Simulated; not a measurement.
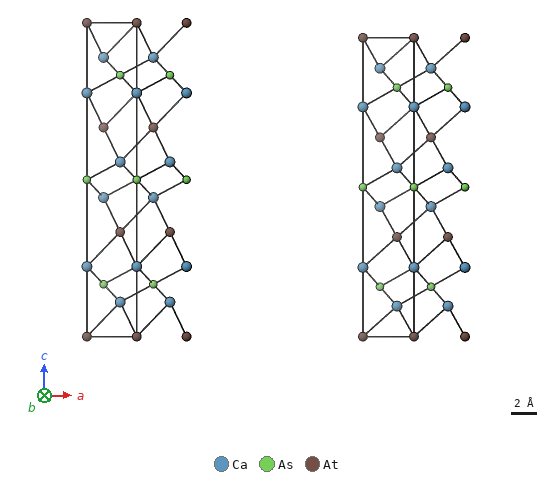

Two geometries of a crystal of Ca$_{2}$AsAt (built on the Ca2AsI-type type) (coarse preliminary run), drawn at one scale. One is the start of a relaxation, the other its converged end. Style: ball-and-stick. Shown: the conventional cell (3 times the calculation's cell), repeated 2 × 1 × 1 with one cell outlined, along the b axis. Lengths and directions refer to the drawn axes.

Theory: DFT PBEsol, scalar-relativistic, plane waves, PAW. Set-up: plane-wave cutoff 600 eV; k-point mesh 6 × 6 × 6; occupations gaussian; smearing width 0.05 eV; no spin polarisation; cell relaxed at fixed volume; force threshold 0.04 eV/Å; at most 40 steps.

Question: Which one is relaxed?

Answer: The left one is the relaxed one. After 3 accepted moves (4 points after the start) the energy has fallen by 0.188 eV per cell of the calculation. The largest force component goes from 0.77 to 0.0062 eV/Å. Pressure: −6.02 GPa at the start and −5.10 GPa at the end. The SCF was repeated once at an unchanged geometry on a basis and grid sized afresh for the cell, which shifted the energy by 1.0 meV per cell of the calculation at most. The largest moves relative to the cell, 0.20 Å, are those of Ca atoms. At and As stay in place. The drawn cell changes at constant volume: a = b 4.827 → 4.711 Å (−2.4 %), c 24.468 → 25.688 Å (+5.0 %). Some distances before and after: At–Ca 3.741 → 3.922 Å, As–Ca 3.204 → 3.085 Å. Among the angles between lasting bonds that change: At–Ca–At 80.3° → 73.8°, Ca–At–Ca 99.7° → 106.2°, Ca–At–Ca 80.3° → 73.8°. The space group stays R-3m (No. 166).

Limits of the set-up: the cutoff lies below the recommended one.

The PBEsol fixed-volume relaxation behind this (4 atoms in its input) took 55 s (wall time) on 4 threads (processor not recorded). Launch command: `dft run input.yaml --threads 4 --pin off --max-ram 4096MiB --backend cpu --events-out ev --progress --plain --runs-dir out`. The program was a development build.
